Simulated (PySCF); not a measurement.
**MgSiH4SO (SMILES [SiH3][O][Mg][SH]) at 5 levels**

We compute a comparison of 5 runs (HF/STO-3G, HF/3-21G, PBE0/def2-SVP, wB97X/def2-SVP, CCSD/cc-pVDZ) of MgSiH4SO. Input form: a Python script.

The results are computed with PySCF 2.14.0.

## Step 1: The system as given

MgSiH4SO: 8 atoms, total charge 0, spin state singlet. SMILES: `[SiH3][O][Mg][SH]`. Geometry: relaxed at PBE0-D4/def2-TZVP.

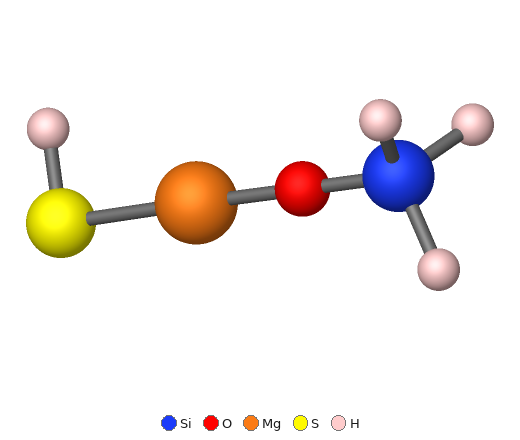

The structure, seen from a chosen angle (silicon blue, oxygen red, magnesium orange, sulfur yellow, hydrogen pink).

## Step 2: Energy and gradient at HF/STO-3G (run 1)

File input.py:

```python
# [SiH3][O][Mg][SH]
from pyscf import gto, scf

molecule = gto.M(
    atom='''
Si       0.259100       1.761000      -0.527300
O        0.177300       0.230100      -0.026300
Mg       0.081500      -1.466100       0.525900
S       -0.009100      -3.627500       1.242200
H        0.050200       1.860600      -2.001600
H       -0.780700       2.603500       0.133200
H        1.589800       2.361500      -0.218400
H       -1.275900      -3.780300       0.816500
''',
    verbose=3,
    charge=0,
    basis='sto-3g',
    spin=0,
    max_memory=1860,
)

mf = scf.RHF(molecule)
mf.conv_tol = 1e-10
mf.kernel()
if not mf.converged:
    mf = mf.newton().run(mf.mo_coeff, mf.mo_occ)

e_tot = mf.e_tot
print(f'total energy: {e_tot:.8f} hartree')
grad = mf.nuc_grad_method().kernel()
mf.analyze()
```

Run with:

```sh
$ OMP_NUM_THREADS=1 python input.py
```

Output:

```text
converged SCF energy = -952.135454424988
[... 10 lines left out ...]
MO #1   energy= -90.585218556853   occ= 2
[... 6 lines left out ...]
MO #8   energy= -6.13582319919899  occ= 2
[... 6 lines left out ...]
MO #15  energy= -2.13568646400899  occ= 2
[... 6 lines left out ...]
MO #22  energy= -0.392320852613134 occ= 2
[... 6 lines left out ...]
MO #29  energy= 0.473548822331137  occ= 0
[... 6 lines left out ...]
MO #36  energy= 0.94612852852726   occ= 0
[... 9 lines left out ...]
Dipole moment(X, Y, Z, Debye): -0.42568,  0.24666, -0.24832
```

Run time: 1.9 s. Hardware: 1 thread of Intel Xeon at 2.70GHz, shared host; peak memory 0.12 GiB.

## Step 3: Energy and gradient at HF/3-21G (run 2)

File calc.py:

```python
from pyscf import gto, scf

mol = gto.M(
    atom=[
    ('Si', (0.259100, 1.761000, -0.527300)),
    ('O', (0.177300, 0.230100, -0.026300)),
    ('Mg', (0.081500, -1.466100, 0.525900)),
    ('S', (-0.009100, -3.627500, 1.242200)),
    ('H', (0.050200, 1.860600, -2.001600)),
    ('H', (-0.780700, 2.603500, 0.133200)),
    ('H', (1.589800, 2.361500, -0.218400)),
    ('H', (-1.275900, -3.780300, 0.816500)),
],
    verbose=4,
    max_memory=1860,
    basis='3-21g',
    charge=0,
    spin=0,
)

myscf = scf.RHF(mol)
myscf.conv_tol = 1e-10
myscf.kernel()
if not myscf.converged:
    myscf = myscf.newton().run(myscf.mo_coeff, myscf.mo_occ)

energy = myscf.e_tot
print(f'total energy: {energy:.8f} hartree')
grad = myscf.nuc_grad_method().kernel()
dip = myscf.dip_moment()
pop, q = myscf.mulliken_pop()
```

Run with:

```sh
$ OMP_NUM_THREADS=1 python calc.py
```

Output:

```text
PySCF version 2.14.0

[... 62 lines left out ...]
converged SCF energy = -958.337089023747
total energy: -958.33708902 hartree
[... 11 lines left out ...]
Dipole moment(X, Y, Z, Debye): -1.07507,  0.90435, -0.72239
[... 65 lines left out ...]
charge of    7H =      0.05067
```

It took 1.9 s on 1 thread of Intel Xeon at 2.70GHz, shared host; peak memory 0.13 GiB.

Runs 3 to 4 aren't shown in full; the table further down has their settings and results.

## Step 4: The energy at CCSD/cc-pVDZ (run 5)

File run.py:

```python
from pyscf import gto, cc

mol = gto.Mole()
mol.atom = '''
Si     0.489628     3.327808    -0.996453
O      0.335048     0.434826    -0.049700
Mg     0.154013    -2.770527     0.993807
S     -0.017197    -6.854982     2.347418
H      0.094864     3.516024    -3.782476
H     -1.475309     4.919902     0.251712
H      3.004287     4.462588    -0.412716
H     -2.411102    -7.143732     1.542961
'''
mol.basis = 'cc-pvdz'
mol.unit = 'bohr'
mol.verbose = 3
mol.spin = 0
mol.max_memory = 1860
mol.build()

myscf = mol.RHF()
myscf.conv_tol = 1e-10
myscf.kernel()
if not myscf.converged:
    myscf = myscf.newton().run(myscf.mo_coeff, myscf.mo_occ)

mycc = cc.CCSD(myscf, frozen=12)
mycc.kernel()
e_final = mycc.e_tot
print('E = %.10f Eh' % e_final)
dip = myscf.dip_moment()
pop, q = myscf.mulliken_pop()
```

Run with:

```sh
$ OMP_NUM_THREADS=1 python run.py
```

Output:

```text
converged SCF energy = -963.403546766226
[... 2 lines left out ...]
Dipole moment(X, Y, Z, Debye): -0.80172, -0.24300, -0.22048
[... 97 lines left out ...]
charge of    7H =      0.07106
```

Run time: 13 s. Hardware: 1 thread of Intel Xeon at 2.70GHz, shared host; peak memory 0.44 GiB.

## Step 5: All runs side by side

| run | level | integration grid | task | energy (Eh) | dipole moment (D) of the reference | HOMO energy (eV) | LUMO energy (eV) | wall time |
| --- | --- | --- | --- | --- | --- | --- | --- | --- |
| 1 | HF/STO-3G | – | gradient | -952.135454 | 0.55 | -5.67 | 9.16 | 1.9 s |
| 2 | HF/3-21G | – | gradient | -958.337089 | 1.58 | -10.04 | 0.93 | 1.9 s |
| 3 | PBE0/def2-SVP | 5 | gradient | -964.718851 | 1.02 | -7.29 | -1.46 | 29 s |
| 4 | wB97X/def2-SVP | 5 | gradient | -965.140903 | 0.90 | -9.59 | 0.26 | 38 s |
| 5 | CCSD/cc-pVDZ | – | energy | -963.898060 | 0.87 | -9.93 | 0.92 | 13 s |

## Step 6: What came out

| quantity | value |
| --- | --- |
| run 5: total energy | -963.89806 Eh |
| run 5: dipole moment (Hartree–Fock density) | 0.87 D |
| run 5: HOMO energy (Hartree–Fock orbitals) | -9.93 eV |
| run 5: LUMO energy (Hartree–Fock orbitals) | 0.92 eV |
| run 5: HOMO–LUMO gap (Hartree–Fock orbitals) | 10.85 eV |
| run 5: correlation energy (12 core orbitals frozen) | -494.5 mEh |
| run 5: T1 diagnostic | 0.011 |

In words: Over runs 1, 2, 3, 4 the dipole moment (its size) runs from 0.55 D (HF/STO-3G) to 1.58 D (HF/3-21G). Over runs 1, 2, 3, 4 the HOMO–LUMO gap runs from 5.83 eV (PBE0/def2-SVP) to 14.84 eV (HF/STO-3G). The two ends differ in method and basis. Totals of different functionals can't be ranked against each other. In run 1 the basis is minimal, so the values are rough. All runs together took 84 s, the longest 38 s.
